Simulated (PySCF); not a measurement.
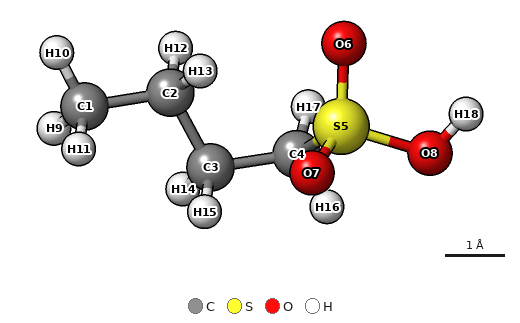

Figure 1. The input geometry (ball-and-stick view, seen at a tilt; atoms are numbered from 1 in the order of the input). Bond lengths as drawn: C–C 1.51 to 1.53 Å, C–H 1.08 to 1.09 Å, C–S 1.80 Å, H–O 0.96 Å and O–S 1.43 to 1.63 Å.

**Run report: C$_{4}$H$_{10}$O$_{3}$S, NMR shielding calculation**

The run: NMR shielding calculation of C$_{4}$H$_{10}$O$_{3}$S (1-butanesulfonic acid). Method and program: GIAO HF/pcSseg-1 NMR shielding, non-relativistic, gas phase (PySCF 2.14.0).

The geometry comes from this level: GFN2-xTB. It belongs to a series of runs on one base structure; here: HF/pcSseg-1; grid level 1. Figures and captions count atoms from 1; the log counts them from 0 in places.

The program's output
```
final grid: 67296 points
cycle   1  E = -779.0079760554  dE =  2.459e+00  |g| = 1.055e+00  |ddm| = 3.796e+00
cycle   2  E = -779.1512014273  dE = -1.432e-01  |g| = 7.295e-01  |ddm| = 1.284e+00
cycle   3  E = -779.2448014879  dE = -9.360e-02  |g| = 8.959e-02  |ddm| = 5.224e-01
cycle   4  E = -779.2468957062  dE = -2.094e-03  |g| = 2.847e-02  |ddm| = 1.000e-01
cycle   5  E = -779.2470689552  dE = -1.732e-04  |g| = 7.823e-03  |ddm| = 2.559e-02
cycle   6  E = -779.2470827444  dE = -1.379e-05  |g| = 1.584e-03  |ddm| = 6.843e-03
cycle   7  E = -779.2470839567  dE = -1.212e-06  |g| = 4.726e-04  |ddm| = 2.497e-03
cycle   8  E = -779.2470840677  dE = -1.110e-07  |g| = 1.674e-04  |ddm| = 7.516e-04
cycle   9  E = -779.2470840825  dE = -1.480e-08  |g| = 6.058e-05  |ddm| = 3.034e-04
cycle  10  E = -779.2470840839  dE = -1.361e-09  |g| = 2.457e-05  |ddm| = 8.686e-05
cycle  11  E = -779.2470840841  dE = -2.105e-10  |g| = 6.377e-06  |ddm| = 3.465e-05
converged SCF energy = -779.2470840841

GIAO shielding tensors (ppm)
atom      isotropic    diamagn.    paramagn.     s11        s22        s33       span
  0 C      177.225     244.017     -66.792    167.295    171.525    192.857     25.561
  1 C      170.012     249.557     -79.546    160.235    170.444    179.356     19.121
  2 C      168.460     251.147     -82.687    158.892    165.226    181.262     22.371
  3 C      139.118     254.573    -115.456    114.189    131.485    171.680     57.491
  4 S      200.105    1048.251    -848.146     87.035    178.194    335.085    248.050
  5 O      136.806     402.151    -265.345     95.637    132.021    182.761     87.124
  6 O      149.092     401.579    -252.487    100.928    136.317    210.031    109.102
  7 O      156.850     391.369    -234.519     71.448     95.615    303.487    232.039
  8 H       31.238      29.476       1.762     26.611     29.035     38.068     11.457
  9 H       30.781      28.833       1.947     25.696     27.827     38.819     13.123
 10 H       31.088      29.938       1.151     26.193     29.682     37.389     11.196
 11 H       31.014      33.762      -2.748     25.765     30.644     36.632     10.867
 12 H       30.291      34.872      -4.582     23.445     30.972     36.455     13.010
 13 H       30.690      32.951      -2.261     25.334     29.249     37.486     12.152
 14 H       30.214      34.042      -3.828     25.887     30.203     34.551      8.664
 15 H       28.989      30.653      -1.664     23.933     28.748     34.286     10.353
 16 H       29.311      32.289      -2.977     25.670     28.454     33.809      8.138
 17 H       27.289      27.715      -0.427     21.517     22.232     38.116     16.600
```

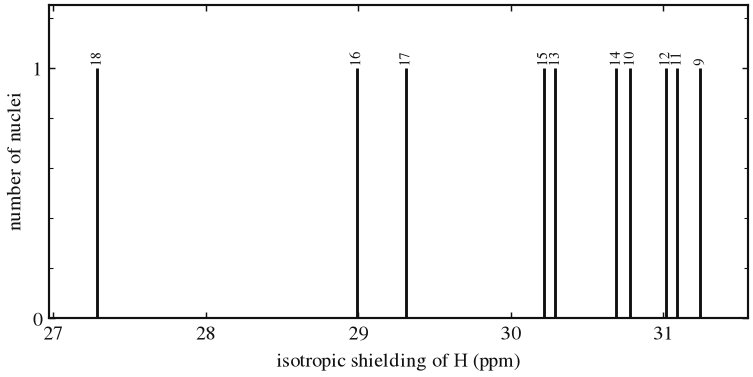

Figure 2. Isotropic shieldings of the hydrogen nuclei in this fixed geometry, labelled by atom number; shielding grows to the right, so chemical shift grows to the left. The least shielded is H18 (27.3 ppm), the most shielded H9 (31.2 ppm).

This output came from the following input.

The input
```
{"job": {"kind": "nmr", "xc": "HF", "basis": "pcSseg-1", "pop": false, "grid": 1}, "charge": 0, "multiplicity": 1}
C     -2.531974     0.621004    -0.191133
C     -1.156067     0.006647    -0.419053
C     -0.491380    -0.384115     0.899141
C      0.902071    -0.928332     0.671588
S      1.907566     0.377323    -0.058870
O      1.906707     0.333338    -1.490906
O      1.653497     1.627354     0.578739
O      3.370571    -0.159948     0.403585
H     -3.183751    -0.078476     0.328393
H     -2.993689     0.881756    -1.139510
H     -2.447093     1.523082     0.409158
H     -1.249694    -0.876514    -1.054812
H     -0.513412     0.721569    -0.934749
H     -1.102156    -1.127718     1.418280
H     -0.410673     0.499674     1.534451
H      1.408288    -1.189927     1.594678
H      0.929430    -1.753156    -0.032952
H      3.992997    -0.087243    -0.321965
```

The first line tells a small driver script what to run in PySCF; the rest is the geometry in Å.

Command:
```bash
OMP_NUM_THREADS=1 python <driver script> task.json out
```

Key numbers

```csv
quantity,value
outcome,converged
total energy,−779.247084 hartree
HOMO,−12.61 eV
LUMO,3.94 eV
dipole moment,3.62 D
"isotropic shielding, C",139.1 to 177.2 ppm
"isotropic shielding, S",200.1 ppm
"isotropic shielding, O",136.8 to 156.8 ppm
"isotropic shielding, H",27.3 to 31.2 ppm
hardware,"1 CPU thread, shared host"
wall time,16 s
peak memory,0.9 GiB
```

Notes

Settings chosen away from the usual ones: HF/pcSseg-1; grid level 1.

Hardware: one thread of Arm Neoverse V2. The machine was shared with other jobs.
